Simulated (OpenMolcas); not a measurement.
**Run report: BCl$_{2}$, single-point calculation**

The run: single-point calculation of BCl$_{2}$, multiplicity 4, SMILES Cl[B]Cl. Method and program: HF/STO-3G, UHF (OpenMolcas 26.06).

The geometry is that of the parent species in another charge or spin state. The geometry comes from this level: PBE0-D4/def2-TZVP.

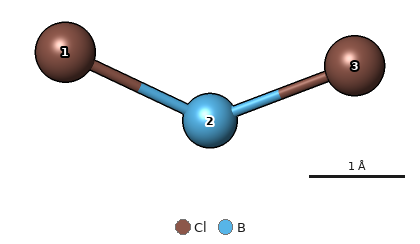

Fig. 1: The structure (ball-and-stick view, seen at a tilt; atoms are numbered from 1 in the order of the input). Bond lengths as drawn: B–Cl 1.72 Å.

### Key numbers

- outcome: converged
- total energy: −933.269017 hartree
- basis functions: 23
- ⟨S²⟩: 3.753
- dipole moment: 0.79 debye
- hardware: 1 thread of Intel Xeon (Sapphire Rapids), 16 GiB of memory available, shared host
- wall time: 3.6 s
- peak memory: 0.37 GiB

### Notes

The record of the run, not the program, notes: the Hartree-Fock reference is not the lowest state of its kind.

### Input file
```
&GATEWAY
 BASLIB=$CurrDir
 COORD=geom.xyz
 BASIS=STO-3G
 GROUP=NoSym

&SEWARD

&SCF
 UHF
 SPIN=4
 THRESHOLDS=1e-10 1e-07 1e-07 1e-05
 PRORBITALS=1 1
```

### File geom.xyz
```
3

Cl     0.371500    -1.525600     0.030000
B     -0.463900    -0.050300    -0.256900
Cl     0.081500     1.511100     0.213700
```

Run as:
```bash
export MOLCAS_MEM=1860
pymolcas calc.input > calc.log
```

### What the program printed
```
--- Start Module: gateway ---

                                              &GATEWAY

                       available to each process: 1.9 GB of memory, 1 thread

 Basis Set     1 Label: CL.STO-3G
 Basis set is read from library:.
 basistype.tbl is not found

 Basis Set     2 Label: B.STO-3G
 Basis set is read from library:.
 basistype.tbl is not found

 Basis Set     3 Label: CL.STO-3G
 Basis set is read from library:.
 basistype.tbl is not found

++    Symmetry information:
      ---------------------

                    Character Table for C1

                             E
                    a        1  x, y, xy, Rz, z, xz, Ry, yz, Rx, I
--

++    Basis set information:
      ----------------------

      Basis set label: CL.STO-3G.........

      Electronic valence basis set:
      ------------------
      Associated Effective Charge  17.000000 au
      Associated Actual Charge     17.000000 au
      Nuclear Model: Point charge

      Shell  nPrim  nBasis  Cartesian Spherical Contaminant
         s       9       3        X
         p       6       2        X

      Basis set label: B.STO-3G.........

      Electronic valence basis set:
      ------------------
      Associated Effective Charge   5.000000 au
      Associated Actual Charge      5.000000 au
      Nuclear Model: Point charge

      Shell  nPrim  nBasis  Cartesian Spherical Contaminant
         s       6       2        X
         p       3       1        X

      Basis set label: CL.STO-3G.........

      Electronic valence basis set:
      ------------------
      Associated Effective Charge  17.000000 au
      Associated Actual Charge     17.000000 au
      Nuclear Model: Point charge

      Shell  nPrim  nBasis  Cartesian Spherical Contaminant
         s       9       3        X
         p       6       2        X
--

++    Molecular structure info:
      -------------------------

                    ************************************************
                    **** Cartesian Coordinates / bohr, angstrom ****
                    ************************************************

     Center  Label                x              y              z                     x              y              z
        1      CL1              0.702033      -2.882966       0.056692              0.371500      -1.525600       0.030000
        2      B2              -0.876644      -0.095053      -0.485471             -0.463900      -0.050300      -0.256900
        3      CL3              0.154013       2.855565       0.403834              0.081500       1.511100       0.213700

                    ***************************************
                    *    InterNuclear Distances / bohr    *
                    ***************************************

               1 CL1           2 B2            3 CL3
    1 CL1      0.000000
    2 B2       3.249403        0.000000
    3 CL3      5.775082        3.249502        0.000000

                    *******************************************
                    *    InterNuclear Distances / angstrom    *
                    *******************************************

               1 CL1           2 B2            3 CL3
    1 CL1      0.000000
    2 B2       1.719510        0.000000
    3 CL3      3.056042        1.719563        0.000000
--

            Nuclear Potential Energy            102.35907844 au

--- Stop Module: gateway /rc=_RC_ALL_IS_WELL_ ---

--- Start Module: seward ---

                                              &SEWARD

                       available to each process: 1.9 GB of memory, 1 thread

               SEWARD will generate:
                  Multipole Moment integrals up to order  2
                  Kinetic Energy integrals
                  Nuclear Attraction integrals (point charge)
                  One-Electron Hamiltonian integrals
                  Velocity integrals
                  Orbital angular momentum around (  0.2506  -0.0248   0.1329 )
                  Velocity quadrupole around (  0.2506  -0.0248   0.1329 )
                  Two-Electron Repulsion integrals

                   Integrals are discarded if absolute value <: 1.00E-14
                   Integral cutoff threshold is set to       <: 1.00E-16

            Nuclear Potential Energy            102.35907844 au

      Basis set specifications :
      Symmetry species         a
      Basis functions           23

--- Stop Module: seward /rc=_RC_ALL_IS_WELL_ ---
--- Module seward spent 1 second ---

--- Start Module: scf ---

                                                &SCF

                       available to each process: 1.9 GB of memory, 1 thread

++    Input section:
      --------------

      Header of the integral files:

      Cartesian coordinates in angstrom:
      -----------------------------------------------------
      No.  Label        X            Y            Z
      -----------------------------------------------------
       1   CL1        0.37150000  -1.52560000   0.03000000
       2   B2        -0.46390000  -0.05030000  -0.25690000
       3   CL3        0.08150000   1.51110000   0.21370000
      -----------------------------------------------------
      Nuclear repulsion energy =  102.35907844
--

++    Orbital specifications:
      -----------------------

      Symmetry species               1
                                     a
      Frozen orbitals                0
      Start temperature = 0.500
      End temperature   = 0.010
      Temperature Factor= 0.460
      Deleted orbitals               0
      Total number of orbitals      23
      Number of basis functions     23
--

      Molecular charge                           0.000

++    Optimization specifications:
      ----------------------------

      SCF Algorithm: Conventional USCF
      D(i)-D(i-1) density differences are used
      Number of density matrices in core                 5
      Maximum number of NDDO SCF iterations            400
      Maximum number of HF SCF iterations              400
      Threshold for SCF energy change             1.00E-10
      Threshold for density matrix                1.00E-07
      Threshold for Fock matrix                   1.00E-07
      Threshold for linear dependence             1.00E-09
      Threshold at which DIIS is turned on        1.50E-01
      Maximum depth in the DIIS procedure                5
      Maximum depth in the BFGS Hessian update          30
      Threshold at which QNR/C2DIIS is turned on  7.50E-02
      Threshold for Norm(delta) (QNR/C2DIIS)      1.00E-05
      All orbitals punched on: UHFORB
--

      Input vectors read from INPORB
      Orbital file label: *Guess orbitals

++ Convergence information
                               UHF SCF        iterations: Energy and convergence statistics

Iter     Tot. SCF        One-elec.       Two-elec.     Energy      Max Dij or  Max Fij      DNorm      TNorm      AccCon     Time
         Energy          Energy          Energy        Change      Delta Norm                                                in Sec.
   1  -929.829755066 -1491.181101797   458.992268294   0.00E+00    8.52E-02*   5.65E-01*    1.11E+01   1.19E+02   None         0.
   2  -932.336425479 -1496.203433814   461.507929897  -2.51E+00*   2.55E-01*   1.57E-01*    3.60E+00   1.20E+02   EDIIS        0.
   3  -932.897504992 -1494.351276160   459.094692731  -5.61E-01*   4.32E-02*   4.23E-02*    2.84E+00   1.20E+02   EDIIS        0.
   4  -933.139040747 -1494.150048939   458.651929755  -2.42E-01*   2.50E-02*   1.59E-02*    1.54E+00   1.19E+02   EDIIS        0.
   5  -933.177327517 -1494.095468850   458.559062896  -3.83E-02*   1.49E-02*   7.55E-03*    5.92E-01   1.19E+02   EDIIS        0.
   6  -933.241198038 -1494.112996466   458.512719990  -6.39E-02*   4.49E-02*   1.75E-02*    1.09E+00   1.19E+02   EDIIS        0.
   7  -933.268675236 -1494.108505705   458.480752032  -2.75E-02*   2.85E-02*   1.09E-02*    2.99E-01   1.19E+02   EDIIS        0.
   8  -933.268962350 -1494.099420427   458.471379640  -2.87E-04*   1.14E-02*   4.36E-03*    5.33E-02   1.19E+02   EDIIS        0.

       Fermi aufbau procedure completed!
      nOcc(alpha)=   21
      nOcc(beta) =   18

   9  -933.269007460 -1494.097132120   458.469046223  -4.51E-05*   5.21E-04*   3.06E-03*    2.10E-02   1.19E+02   c2DIIS       0.
  10  -933.269016887 -1494.095694645   458.467599321  -9.43E-06*   5.22E-04*   1.12E-04*    2.32E-03   1.19E+02   QNRc2DIIS    0.
  11  -933.269016986 -1494.095793135   458.467697712  -9.88E-08*   6.20E-04*   6.69E-05*    1.19E-03   1.19E+02   QNRc2DIIS    0.
  12  -933.269017028 -1494.095880384   458.467784919  -4.15E-08*   1.03E-04*   1.50E-05*    1.45E-03   1.19E+02   QNRc2DIIS    0.
  13  -933.269017029 -1494.095888725   458.467793258  -1.79E-09*   6.19E-05*   1.19E-05*    1.81E-04   1.19E+02   QNRc2DIIS    0.
  14  -933.269017031 -1494.095890557   458.467795089  -1.08E-09*   7.56E-04*   1.29E-05*    9.24E-05   1.19E+02   QNRc2DIIS    0.
  15  -933.269017024 -1494.095887188   458.467791726   6.32E-09*   5.35E-06    1.28E-06*    1.10E-03   1.19E+02   QNRc2DIIS    0.
  16  -933.269017024 -1494.095889971   458.467794510  -7.50E-12    4.03E-06    5.79E-07*    1.30E-05   1.19E+02   QNRc2DIIS    0.
  17  -933.269017024 -1494.095891809   458.467796347  -2.05E-12    1.39E-07    2.58E-08     1.03E-05   1.19E+02   QNRc2DIIS    0.

       Convergence after  17 Iterations
--

 *****************************************************************************************************************************
 *                                             SCF/KS-DFT Program, Final results                                             *
 *                                                       Final Results                                                       *
 *****************************************************************************************************************************

::    Total SCF energy                               -933.2690170242
      One-electron energy                           -1494.0958918087
      Two-electron energy                             458.4677963472
      Nuclear repulsion energy                        102.3590784374
      Kinetic energy (interpolated)                   917.4321298485
      Virial theorem                                    1.0172621894
      Total spin, S(S+1)                                3.7525911376
      Total spin, S                                     1.5006476795
      Max non-diagonal density matrix element           0.0000000615
      Max non-diagonal Fock matrix element              0.0000000099

      All orbitals with orbital energies smaller than  E(LUMO)+0.5 are printed

++    Molecular orbitals:
      -------------------

      Title: UHF orbitals (alpha)

      Molecular orbitals for symmetry species 1: a

          Orbital            1         2         3         4         5         6         7         8         9        10
          Energy         -103.8077 -103.8076  -10.4830  -10.4829   -7.9331   -7.9329   -7.9235   -7.9234   -7.9193   -7.9191
          Occ. No.          1.0000    1.0000    1.0000    1.0000    1.0000    1.0000    1.0000    1.0000    1.0000    1.0000

          Orbital           11        12        13        14        15        16        17        18        19        20
          Energy           -7.3450   -1.1259   -1.0850   -0.6561   -0.5645   -0.5468   -0.5245   -0.5170   -0.4636   -0.2730
          Occ. No.          1.0000    1.0000    1.0000    1.0000    1.0000    1.0000    1.0000    1.0000    1.0000    1.0000

          Orbital           21        22        23
          Energy           -0.1995    0.4628    0.5913
          Occ. No.          1.0000    0.0000    0.0000

--

      All orbitals with orbital energies smaller than  E(LUMO)+0.5 are printed

++    Molecular orbitals:
      -------------------

      Title: UHF orbitals (beta)

      Molecular orbitals for symmetry species 1: a

          Orbital            1         2         3         4         5         6         7         8         9        10
          Energy         -103.8028 -103.8027  -10.4761  -10.4760   -7.9206   -7.9204   -7.9157   -7.9155   -7.9079   -7.9077
          Occ. No.          1.0000    1.0000    1.0000    1.0000    1.0000    1.0000    1.0000    1.0000    1.0000    1.0000

          Orbital           11        12        13        14        15        16        17        18        19        20
          Energy           -7.2822   -1.0508   -1.0094   -0.5806   -0.5106   -0.4750   -0.4428   -0.3301   -0.1213    0.3732
          Occ. No.          1.0000    1.0000    1.0000    1.0000    1.0000    1.0000    1.0000    1.0000    0.0000    0.0000

--

++    Molecular charges:
      ------------------

      Mulliken charges per centre and basis function type
      ---------------------------------------------------

                            CL1                     B2                      CL3
                     alpha        beta       alpha        beta       alpha        beta
      1s           2.9875      2.9833      1.7209      1.1985      2.9875      2.9833
      2px          1.9563      1.8200      0.6388      0.0804      1.9792      1.8435
      2pz          1.9941      1.5725      0.8906      0.0877      1.9862      1.5645
      2py          1.8314      1.8520      0.2109      0.1776      1.8165      1.8367
      Total        8.7694      8.2278      3.4612      1.5443      8.7694      8.2280
      Total             16.9972                  5.0054                 16.9974

      Charge            0.0028                 -0.0054                  0.0026

      Total electronic charge=   39.000000

      Total            charge=   -0.000000
--

++    Molecular orbitals:
      -------------------

      Title: Natural orbitals

      Molecular orbitals for symmetry species 1: a

          Orbital            1         2         3         4         5         6         7         8         9        10
          Energy         -103.8052 -103.8051  -10.4794  -10.4791   -7.9205   -7.9203   -7.9217   -7.9216   -7.9177   -7.9175
          Occ. No.          2.0000    2.0000    2.0000    2.0000    2.0000    2.0000    2.0000    2.0000    2.0000    2.0000

          Orbital           11        12        13        14        15        16        17        18        19        20
          Energy           -7.3004   -1.0852   -1.0423   -0.4453   -0.4984   -0.4653   -0.5218   -0.6179    0.0328   -0.3192
          Occ. No.          2.0000    2.0000    2.0000    2.0000    2.0000    2.0000    1.9995    1.9992    1.0000    1.0000

          Orbital           21        22        23
          Energy            0.1151    0.5047    0.6469
          Occ. No.          1.0000    0.0008    0.0005

--

++    Molecular properties:
      ---------------------

      Charge (e):
                      =   -0.0000
      Dipole Moment (debye):
      Origin of the operator (angstrom)=    0.1326   -0.0131    0.0703
                   X=  6.8961E-01               Y=  4.1666E-02               Z=  3.7817E-01           Total=  7.8760E-01
      Quadrupole Moment (debye*angstrom):
      Origin of the operator (angstrom)=    0.1326   -0.0131    0.0703
                  XX= -2.8782E+01              XY=  5.5766E-02              XZ= -1.0434E+00              YY= -2.8690E+01
                  YZ= -1.7695E-01              ZZ= -2.7429E+01
      In traceless form (debye*angstrom)
                  XX= -7.2255E-01              XY=  8.3649E-02              XZ= -1.5651E+00              YY= -5.8454E-01
                  YZ= -2.6543E-01              ZZ=  1.3071E+00
--

--- Stop Module: scf /rc=_RC_ALL_IS_WELL_ ---
--- Module scf spent 1 second ---

.##################.
.# Happy landing! #.
.##################.

    Timing: Wall=3.02 User=2.33 System=0.64
```
